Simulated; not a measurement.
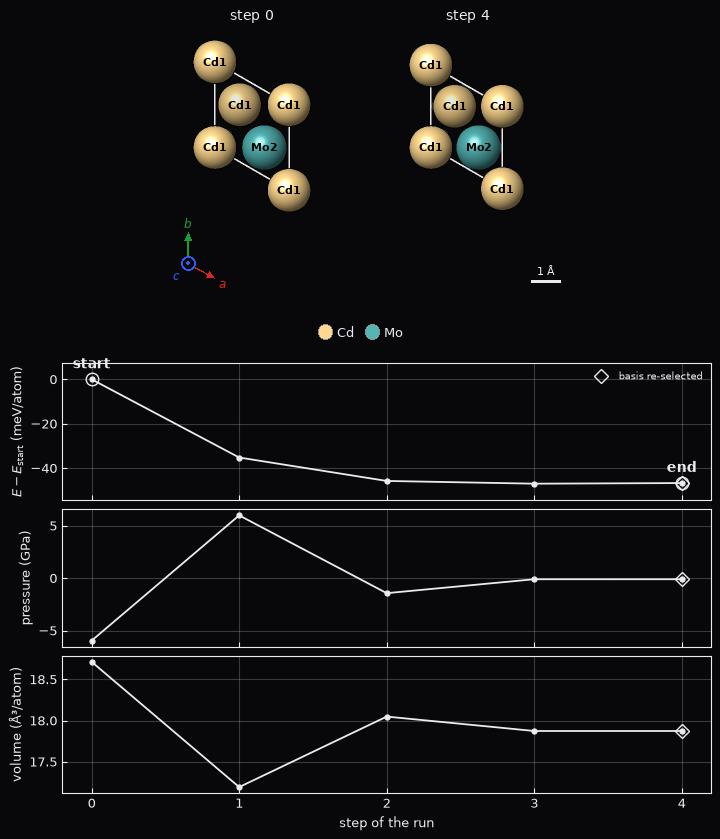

First and last geometry of a relaxation of a crystal of CdMo (built on the CuPt (L1_1)_166 type) (coarse preliminary run), with the history of the run. A spheres-only model of the conventional cell (3 times the calculation's cell), seen along the c axis. Lengths and directions refer to the drawn axes.

Case: CuPt (L1_1) type (R-3m, No. 166).

The calculation used an electronic-structure code, DFT PBE, scalar-relativistic, plane waves, PAW.

Input file:
```yaml
crystal:
  lattice:
    - [1.5025032618, 0.8674706626, 4.7857511302]
    - [-1.5025032618, 0.8674706626, 4.7857511302]
    - [0.0, -1.7349413253, 4.7857511302]
  atoms:
    - { symbol: Cd, position: [0.0, 0.0, 0.0] }
    - { symbol: Mo, position: [0.5, 0.5, 0.5] }
basis:
  ecutwfc: 420
kpoints:
  mp_grid: { grid: [6, 6, 6] }
hamiltonian:
  xc: pbe
scf:
  occupations: { method: gaussian, width: 0.1 }
  lower_state_search: "off"
output:
  forces: true
  stress: true
  eigenvalues: true
relax:
  adjacent_minimum: "off"
  f_tol: 0.04
  max_steps: 70
  cell: { stress_tol: 0.4 }
```

Run as
```bash
dft run input.yaml --threads 1 --pin off --max-ram 2560MiB --backend cpu --events-out ev --progress --plain --runs-dir out
```

**What do the curves and the structures tell?**

It converged. No atom moves by more than 0.005 Å relative to the cell. The drawn cell changes as follows: a = b 3.005 → 2.895 Å (−3.7 %), c 14.357 → 14.777 Å (+2.9 %); the volume changes by −4.5 %. Some distances before and after: Mo2–Mo2 3.005 → 2.895 Å, Cd1–Cd1 3.005 → 2.895 Å, Cd1–Mo2 2.956 → 2.976 Å. The space group stays R-3m (No. 166). Over 3 accepted moves (4 points after the start) the energy falls by 46.7 meV per atom. All forces vanish by symmetry, so only the cell relaxes. The pressure goes from −5.95 to −0.10 GPa. At 1 point the geometry stayed and the basis and grid were re-selected for the new cell (energy shift of 0.3 meV per atom at most each time). The run took 6.3 s on 1 thread of Intel(R) Xeon(R) 6975P-C (Granite Rapids), on a shared host, peak memory 0.35 GiB.

| step | E − E(0), meV/atom | pressure, GPa | volume, Å³/atom | note |
| --- | --- | --- | --- | --- |
| 0 | 0.00 | -5.95 | 18.713 |  |
| 1 | -35.21 | 5.98 | 17.193 |  |
| 2 | -45.76 | -1.43 | 18.048 |  |
| 3 | -46.99 | -0.10 | 17.874 |  |
| 4 | -46.71 | -0.10 | 17.874 | same geometry, new basis |
